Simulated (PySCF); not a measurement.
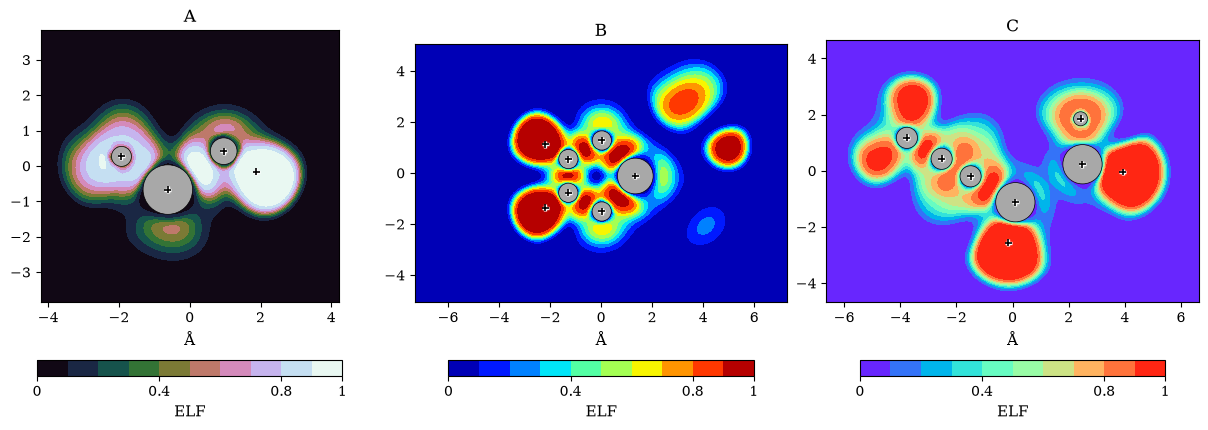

The ELF of 3 systems, each on a plane through atoms (crosses mark nuclei in the plane; grey discs cover the cores).

Computed with PBE0/pcSseg-1, SCF density, gas phase, non-relativistic (PySCF 2.14.0).

System 1: C5H9FSi2, the plane of atoms C3, Si4 and H12. Geometry: GFN2-xTB.

```yaml
atoms:
  - { symbol: C, position_ang: [3.7146, 0.3378, -0.4066] }
  - { symbol: C, position_ang: [2.3133, 0.0045, -0.5221] }
  - { symbol: C, position_ang: [1.1452, -0.2762, -0.6217] }
  - { symbol: Si, position_ang: [-0.6471, -0.6823, -0.7453] }
  - { symbol: C, position_ang: [-1.4195, -1.2297, 0.9333] }
  - { symbol: Si, position_ang: [-2.4415, 0.3765, 1.0464] }
  - { symbol: F, position_ang: [-1.8485, 1.3561, 2.1930] }
  - { symbol: C, position_ang: [-1.7830, 0.8728, -0.6729] }
  - { symbol: H, position_ang: [4.3259, -0.5023, -0.7358] }
  - { symbol: H, position_ang: [3.9587, 0.5686, 0.6303] }
  - { symbol: H, position_ang: [3.9427, 1.2049, -1.0263] }
  - { symbol: H, position_ang: [-0.8872, -1.5866, -1.8763] }
  - { symbol: H, position_ang: [-2.0100, -2.1400, 0.8743] }
  - { symbol: H, position_ang: [-0.7076, -1.3717, 1.7422] }
  - { symbol: H, position_ang: [-3.8653, 0.3478, 1.3333] }
  - { symbol: H, position_ang: [-1.2603, 1.8254, -0.7012] }
  - { symbol: H, position_ang: [-2.5373, 0.9065, -1.4544] }
```

System 2: C5H9Cl3Si2, the plane of atoms C8, C9 and C10. Geometry: GFN2-xTB.

| atom | x (Å) | y (Å) | z (Å) |
| --- | --- | --- | --- |
| Cl | -4.5300 | -0.9902 | -1.0411 |
| C | -3.1246 | -0.6712 | 0.0010 |
| Cl | -2.4172 | -2.2150 | 0.5273 |
| Si | -1.7876 | 0.3685 | -0.9467 |
| Cl | -2.6602 | 2.1690 | -1.1975 |
| Si | 0.1163 | 0.4497 | 0.3857 |
| C | 1.5112 | 1.5160 | -0.3797 |
| C | 2.6523 | 0.5580 | -0.5545 |
| C | 2.4886 | -0.7063 | -0.2102 |
| C | 1.1680 | -1.1482 | 0.3449 |
| H | -3.5111 | -0.1912 | 0.8999 |
| H | -1.7426 | -0.2693 | -2.2645 |
| H | -0.1513 | 0.8712 | 1.7772 |
| H | 1.8210 | 2.3457 | 0.2567 |
| H | 1.2465 | 1.9571 | -1.3429 |
| H | 3.5803 | 0.9356 | -0.9582 |
| H | 3.2736 | -1.4414 | -0.3109 |
| H | 1.3107 | -1.5912 | 1.3308 |
| H | 0.7463 | -1.9376 | -0.2793 |

System 3: CH5ClOSi (SMILES O[SiH2]CCl), the plane of atoms Si2, C3 and H8. Geometry: GFN2-xTB.

```xyz
9

O     1.7029    0.6523    0.1971
Si    0.6609   -0.5838    0.1618
C    -1.0555    0.0294   -0.4286
Cl   -1.5996    1.3534    0.6462
H     1.4660    1.4987    0.5714
H     1.2259   -1.4768   -0.8383
H     0.4743   -1.1732    1.4857
H    -1.8236   -0.7372   -0.3865
H    -1.0377    0.4432   -1.4341
```

Q: Which map belongs to which system?

A: Panel A is system 3, CH5ClOSi: the plane holds O, Si, C and H. Si–O (1.62 Å): the ELF peaks at about 0.85 between the atoms; a polar covalent bond. Panel B is system 2, C5H9Cl3Si2: the plane holds Si, C and H. C–C (1.32 Å): the ELF peaks at about 0.95 between the atoms; a multiple bond. Panel C is system 1, C5H9FSi2: the plane holds C, Si, F and H. C–C (1.21 Å): the ELF peaks at about 0.85 between the atoms; a multiple bond.

Run times: 3 timed runs behind this (PBE0/pcSseg-1 NMR shielding; inputs of 9 to 19 atoms) took 18 s to 2.5 min of wall time each, on one thread of Arm Neoverse N1. The hosts were shared with other jobs, which can slow a run.
